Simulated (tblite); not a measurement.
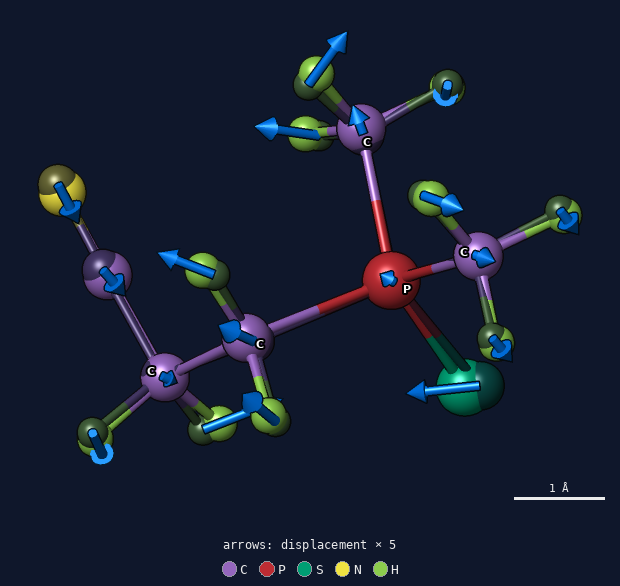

A relaxation of C5H10NPS. The starting structure is drawn faded, the final one solid; blue arrows show the displacements, 5 times their true length. The two geometries are superimposed by the best rigid fit.

A ball-and-stick model, seen at a tilt.

Method: tblite, GFN2-xTB geometry optimisation, gas phase. 

**What did the optimiser do to the structure, and how much energy did it gain?**

After 82 geometry steps the energy has fallen by 0.187 eV. The atom that moves furthest after the best rigid fit is an H atom (0.20 Å). Largest moves by element: H 0.20 Å, S 0.17 Å, C 0.12 Å, N 0.12 Å, P 0.05 Å. Some distances before and after: C–P 1.803 → 1.858 Å, C–P 1.784 → 1.835 Å, C–C 1.471 → 1.439 Å, C–N 1.161 → 1.143 Å. Bond angles that change, for instance: P–C–C 116.8° → 110.4°, P–C–H 112.0° → 109.0°, H–C–H 107.0° → 109.9°.
